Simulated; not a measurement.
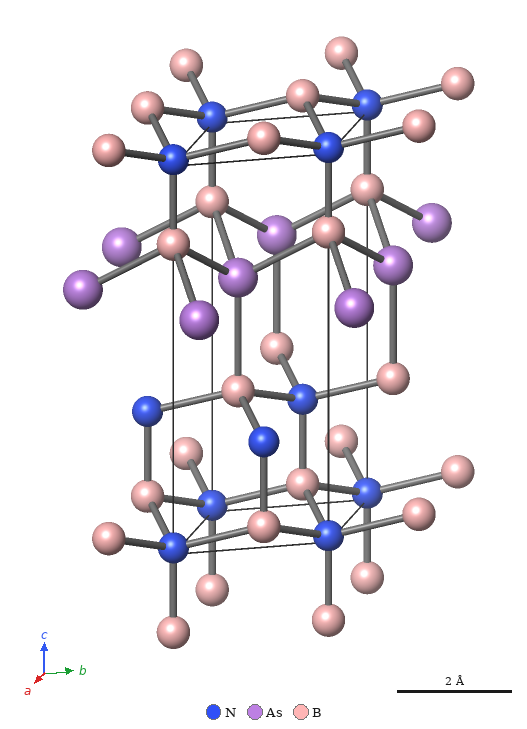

An orthographic ball-and-stick view of the structure, slightly off an axis. Thin lines show the conventional unit cell, with boundary atoms drawn in all their periodic places. Atoms just outside the outline that bond to atoms inside are added.

B3AsN2, space group P3m1 (No. 156), a = 2.843 Å, b = 2.843 Å, c = 7.104 Å, α = 90.00°, β = 90.00°, γ = 120.00°. Its origin is a structure type filled with these elements by a generator (whether the compound takes this form wasn't checked). Earlier steps of the study, as a rule a relaxation of our own, may have changed the cell and positions, so they can lie some per cent off the listed ones. It was the input of a calculation with the program.

This one geometry was computed with an electronic-structure code (DFT, plane waves, PAW) at three levels of theory: PBE with spin-orbit coupling, r2SCAN and PBE. It was relaxed beforehand with r2SCAN.

Which level gives the highest pressure at this volume, and what does that say about its equilibrium volume?

Answer. Highest: PBE with spin-orbit coupling (3.0 GPa) and PBE (3.0 GPa), which points to the largest equilibrium volume. Lowest, with the smallest volume: r2SCAN (0.0 GPa). Levels within 0.5 GPa of each other can't be told apart.

How does the band gap change with the level of theory?

Answer. All levels give a metal, though semilocal functionals underestimate gaps and can close a small one.

Collect the results in a table.

Answer.
| level | cutoff (eV) | k-mesh of the run's cell | gap (eV) | pressure (GPa) |
| --- | --- | --- | --- | --- |
| PBE with spin-orbit coupling | 420 | 12×12×4 | metal | 3.0 |
| r2SCAN | 500 | 12×12×4 | metal | 0.0 |
| PBE | 420 | 12×12×4 | metal | 3.0 |

Gaps are taken on the k-mesh, the band path or extra points of each run.

Time and hardware: 3 timed runs behind this (inputs of 6 atoms) took 4.3 to 21 s of wall time each, on 4 threads of Arm Neoverse V1. Of these: PBE band structure, 4.3 s; r2SCAN single point, 8.2 s. Launch command: `dft run input.yaml --threads 4 --pin off --max-ram 6451MiB --backend cpu --events-out ev --progress --plain --runs-dir out`. This isn't a like-for-like benchmark. The hosts were shared with other jobs. The program was a development build.
